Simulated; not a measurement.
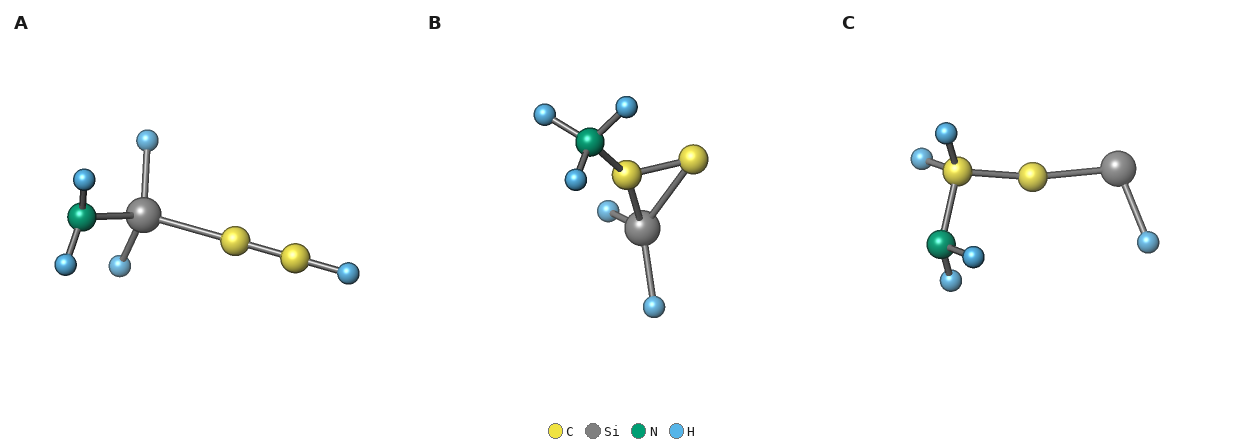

3 stationary structures of one formula. Geometries: PBE0-D4/def2-TZVP. Electronic energies: RHF-CCSD(T) (frozen core)/def2-TZVPP, without zero-point energy. No frequency run is at hand to confirm each as a minimum. Each is one conformer, not always the lowest.

> Which structure is the most stable?

A is lowest; C lies 74.3 kcal/mol above it, B lies 92.6 kcal/mol above it.

Time and hardware: 3 timed runs behind this (CCSD(T)/def2-TZVPP) took 59 to 87 s of wall time each, on 2 threads of Arm Neoverse V1 or Arm Neoverse V2. Shared hosts; development build.
